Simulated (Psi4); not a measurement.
**N2 (nitrogen): wB97X-V/def2-TZVPPD**

What is the energy change on altering one bond length of N2 (nitrogen) at wB97X-V/def2-TZVPPD? 

Program for the calculation: Psi4 1.11.

1 further run of the same task is left out (it didn't finish).

**1. Starting point**

N2: 2 atoms, total charge 0, spin state singlet. SMILES: `N#N`. The coordinates come from a PBE0-D4/def2-TZVP relaxation.

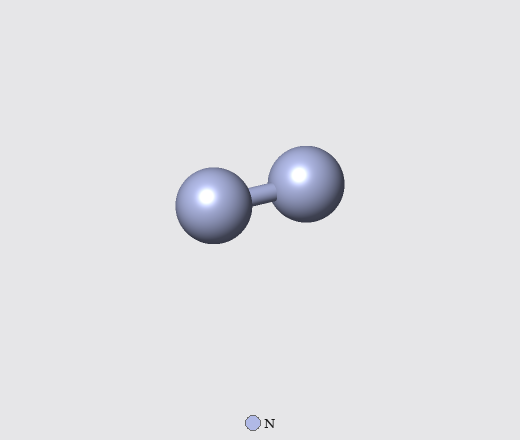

Viewed from a chosen angle; nitrogen light blue.

**2. A single-point energy at wB97X-V/def2-TZVPPD**

input.inp reads:

```
memory 1.6 GB

molecule {
  N      0.465500    -0.150300     0.239800
  N     -0.465500     0.150300    -0.239800
  symmetry c1
}

set {
  basis def2-TZVPPD
  puream true
  e_convergence 1e-09
  d_convergence 1e-08
  scf_type pk
  dft_radial_points 99
  dft_spherical_points 590
}

energy('wb97x-v')
```

On the command line:

```console
psi4 -i input.inp -o input.out -n 1
```

input.out:

```text
[...]
  Running in c1 symmetry.
[...]
  Nuclear repulsion =   23.798341769446306
[...]
  Multiplicity = 1
[...]
  Nalpha       = 7
  Nbeta        = 7
[...]
    Number of basis functions: 74
[...]
   @RKS iter   1:  -109.52239200251140   -7.18924e-01   2.99596e-03 ADIIS/DIIS
[...]
   @RKS iter   8:  -109.54048880331210   -2.70006e-12   2.00552e-09 DIIS
[...]
    Orbital Energies [Eh]
    ---------------------
    Doubly Occupied:
       1A    -14.510262     2A    -14.508388     3A     -1.261028
       4A     -0.672197     5A     -0.581548     6A     -0.581548
       7A     -0.547158
[...]
  @RKS Final Energy:  -109.54048880331210
   => Energetics <=
    Nuclear Repulsion Energy =             23.7983417694463064
    One-Electron Energy =                -194.8319418233191982
    Two-Electron Energy =                  71.1333944525235893
    DFT Exchange-Correlation Energy =      -9.6992236455734453
    Empirical Dispersion Energy =           0.0000000000000000
    VV10 Nonlocal Energy =                  0.0589404436106461
    Total Energy =                       -109.5404888033121011
[...]
 Multipole Moments:
 ------------------------------------------------------------------------------------
     Multipole            Electronic (a.u.)      Nuclear  (a.u.)        Total (a.u.)
 ------------------------------------------------------------------------------------
 L = 1.  Multiply by 2.5417464519 to convert [e a0] to [Debye]
 Dipole X            :         -0.0000000            0.0000000           -0.0000000
 Dipole Y            :          0.0000000            0.0000000            0.0000000
 Dipole Z            :          0.0000000            0.0000000            0.0000000
 Magnitude           :                                                    0.0000000
[...]
```

Run time: 6.6 s. Hardware: 1 thread of AMD EPYC 9R45 (Zen 5), shared host; peak memory 0.52 GiB.

**3. The distorted shape**

job.in reads:

```
memory 1600 mb

molecule mol {
  0 1
  N
  N 1 1.961201
  symmetry c1
  no_reorient
  no_com
}

set globals {
  basis def2-TZVPPD
  reference rks
  puream true
  e_convergence 1e-09
  d_convergence 1e-08
  scf_type pk
  dft_radial_points 99
  dft_spherical_points 590
}

energy_value = energy("wb97x-v")
print_variables()
```

On the command line:

```console
psi4 -i job.in -o job.out -n 1
```

job.out:

```text
[...]
  Running in c1 symmetry.
[...]
  Nuclear repulsion =   13.221328830053626
[...]
  Multiplicity = 1
[...]
  Nalpha       = 7
  Nbeta        = 7
[...]
    Number of basis functions: 74
[...]
   @RKS iter   1:  -109.06137843692252   -1.25878e+00   1.20945e-03 DIIS/ADIIS
[...]
   @RKS iter   8:  -109.06549990367868   -2.37321e-12   2.06256e-09 DIIS
[...]
    Orbital Energies [Eh]
    ---------------------
    Doubly Occupied:
       1A    -14.611621     2A    -14.611500     3A     -0.953801
       4A     -0.839248     5A     -0.465786     6A     -0.419160
       7A     -0.419160
[...]
  @RKS Final Energy:  -109.06549990367868
   => Energetics <=
    Nuclear Repulsion Energy =             13.2213288300536256
    One-Electron Energy =                -173.6473917315313429
    Two-Electron Energy =                  60.6233806671367930
    DFT Exchange-Correlation Energy =      -9.3221030229051802
    Empirical Dispersion Energy =           0.0000000000000000
    VV10 Nonlocal Energy =                  0.0592853535674137
    Total Energy =                       -109.0654999036786847
[...]
 Multipole Moments:
 ------------------------------------------------------------------------------------
     Multipole            Electronic (a.u.)      Nuclear  (a.u.)        Total (a.u.)
 ------------------------------------------------------------------------------------
 L = 1.  Multiply by 2.5417464519 to convert [e a0] to [Debye]
 Dipole X            :          0.0000000            0.0000000            0.0000000
 Dipole Y            :         -0.0000000            0.0000000           -0.0000000
 Dipole Z            :         -0.0000007            0.0000000           -0.0000007
 Magnitude           :                                                    0.0000007
[...]
```

It took 6.6 s on 1 thread of AMD EPYC 9R45 (Zen 5), shared host; peak memory 0.52 GiB.

**4. Summary of results**

At wB97X-V/def2-TZVPPD:

| quantity | value |
| --- | --- |
| first shape: total energy | -109.54049 Eh |
| first shape: dipole moment | 0.00 D |
| first shape: HOMO energy | -14.89 eV |
| first shape: LUMO energy | 2.08 eV |
| first shape: HOMO–LUMO gap | 16.97 eV |
| distorted shape: total energy | -109.06550 Eh |
| distorted shape: dipole moment | 0.00 D |
| distorted shape: HOMO energy | -11.41 eV |
| distorted shape: LUMO energy | -3.51 eV |
| distorted shape: HOMO–LUMO gap | 7.89 eV |
| energy change with the N1–N2 bond stretched from 1.090 to 1.961 Å | 12.925 eV |

In words: With the N1–N2 bond stretched from 1.090 to 1.961 Å the energy rises by 12.93 eV (298 kcal/mol). The first shape isn't relaxed at this level, so the change isn't measured from a minimum. A restricted reference can't describe the breaking bond well at this length.
